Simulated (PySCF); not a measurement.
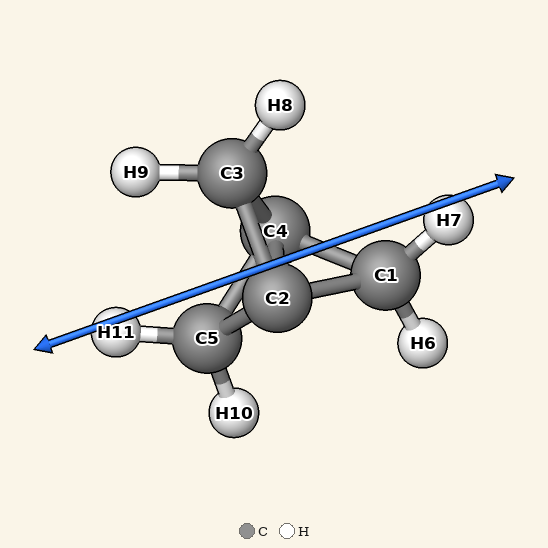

The double arrow shows the direction of the transition dipole to excited singlet state 4 (its length means nothing). Geometry: a frame of a GFN2-xTB molecular-dynamics simulation, not a minimum. Properties computed with TDDFT PBE0/def2-SVPD, vertical, gas phase, core orbitals frozen in the response (PySCF 2.14.0).

**Give its energy, strength and character.**

7.91 eV (157 nm), oscillator strength 0.035, mainly HOMO−2 → LUMO (weight 0.93); transition dipole 1.08 D.

Timing: the TDDFT PBE0/def2-SVPD run behind this (11 atoms in its input) took 16 s of wall time on one thread of Arm Neoverse N1, with a peak memory of 0.62 GiB. The host was shared with other jobs, which can slow a run.
